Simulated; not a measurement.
# Hf2Mg: one candidate structure

Where does Hf2Mg go from the start given, AlB2 type (P6/mmm, No. 191)?

Computed with an electronic-structure code (DFT PBE, scalar-relativistic, plane waves, PAW, unless a step's input says otherwise).

### Step 1. The starting structure

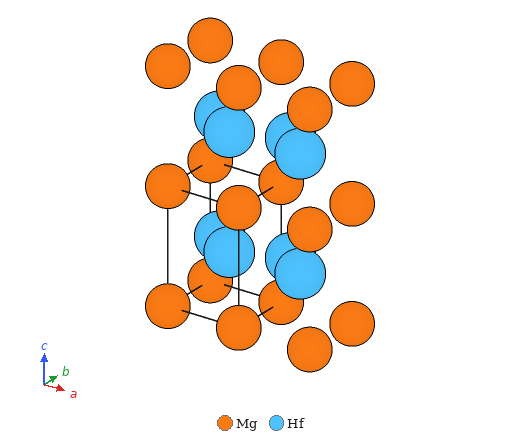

The starting structure, seen slightly off an axis (magnesium orange, hafnium blue). 2×1×2 cells are drawn. Atoms on the faces are drawn again on the opposite ones.

Structure file:

```xyz
3
Lattice="3.8696 0.0000 0.0000 -1.9348 3.3511 0.0000 0.0000 0.0000 4.1781" Properties=species:S:1:pos:R:3 pbc="T T T"
Mg    0.0000    0.0000    0.0000
Hf    0.0000    2.2341    2.0890
Hf    1.9348    1.1170    2.0890
```

This is candidate A: AlB2 type (P6/mmm, No. 191).

### Step 2. A first look at the start (candidate A)

Input file input.yaml:

```yaml
crystal:
  lattice:
    - [3.8695607482, 0.0, 0.0]
    - [-1.9347803741, 3.3511379095, 0.0]
    - [0.0, 0.0, 4.1780971534]
  atoms:
    - { symbol: Mg, position: [0.0, 0.0, 0.0] }
    - { symbol: Hf, position: [0.3333333333, 0.6666666667, 0.5] }
    - { symbol: Hf, position: [0.6666666667, 0.3333333333, 0.5] }
basis:
  ecutwfc: 420
kpoints:
  mp_grid: { grid: [6, 6, 4] }
hamiltonian:
  xc: pbe
scf:
  occupations: { method: gaussian, width: 0.1 }
  lower_state_search: "off"
output:
  forces: true
  stress: true
  eigenvalues: true
```

Run with:

```bash
> dft run input.yaml --threads 1 --pin off --max-ram 2560MiB --backend cpu --events-out ev --progress --plain --runs-dir out
```

The log of the run, cut to the lines that bear on the results:

```text
[...]
SCF converged after 8 iterations
Free energy (F): -33358.865246 eV
[...]
E sigma→0 (E₀):  -33358.852974 eV
Entropy (-TS):   -0.024545 eV (-8.182 meV/atom)
Fermi energy:    18.503891 eV
[...]
--- Forces (eV/Å), atoms counted from 1 ---
  atom   1  Mg    -0.00000000    -0.00000000    -0.00000000
  atom   2  Hf     0.00000000     0.00000000     0.00000000
  atom   3  Hf     0.00000000    -0.00000000    -0.00000000
[...]
--- Stress (GPa, compression-positive) ---
       69.637431      -0.000000      -0.000000
        0.000000      69.637431      -0.000000
       -0.000000      -0.000000      -3.651286
  P = ⅓ Tr σ = 45.2079 GPa (452.079 kbar)
--- Band table (eV; the first three rows and the last of 21) ---
[...]
```

Run time: 2.9 s. Hardware: 1 thread of Arm Neoverse V1, shared host; peak memory 0.33 GiB.

From the probe: pressure 45.2 GPa, largest force 0.00 eV/Å, gap on this mesh none (metal). With stress or forces this large, a rough relaxation on a coarse mesh goes ahead of the careful one.

(Continued in part 2 of 3.)
